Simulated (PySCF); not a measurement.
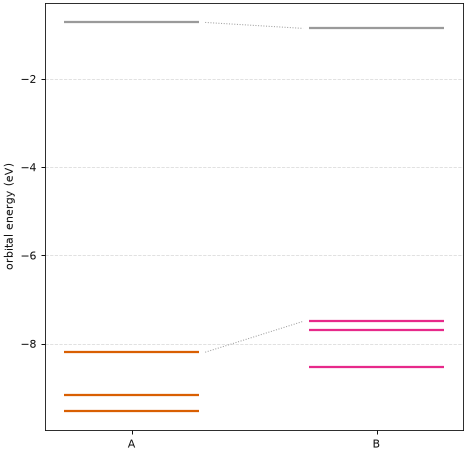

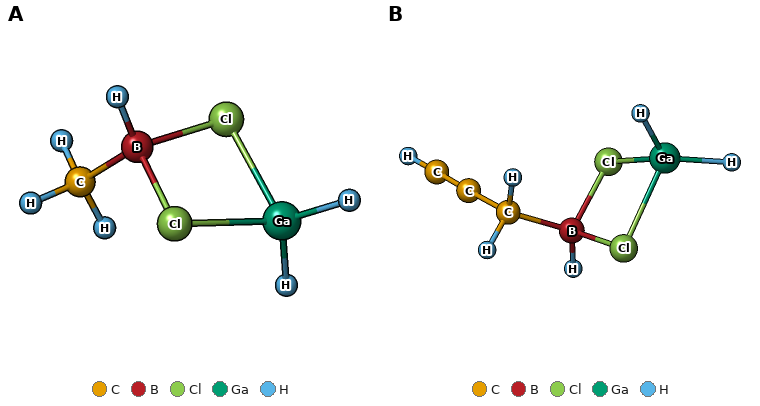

Related molecules: A is CH₆BCl₂Ga, SMILES C[BH-]1[Cl+][GaH2-][Cl+]1, singlet; B is C₃H₆BCl₂Ga, SMILES C#CC[BH-]1[Cl+][GaH2-][Cl+]1, singlet. Frontier orbital energies, PBE0/def2-SVPD, PySCF 2.14.0, at a GFN2-xTB geometry (no frequency check); drawn are at most three filled levels and, in grey, the LUMO with any level within 0.03 eV of it; dotted lines join the HOMOs and the LUMOs.

**What does the change do to the frontier levels?**

From A to B the HOMO rises by 0.70 eV and the LUMO falls by 0.13 eV, so the separation goes from 7.47 to 6.64 eV.

Limits of at least one run: one conformer of a flexible molecule; the tight-binding geometry is rougher than a DFT one and adds to the error.

Time and hardware: of two timed runs behind this (TDDFT PBE0/def2-SVPD; inputs of 11 to 13 atoms), the shorter took 26 s of wall time and the longer 51 s, on one thread of Arm Neoverse V1. The hosts were shared with other jobs.
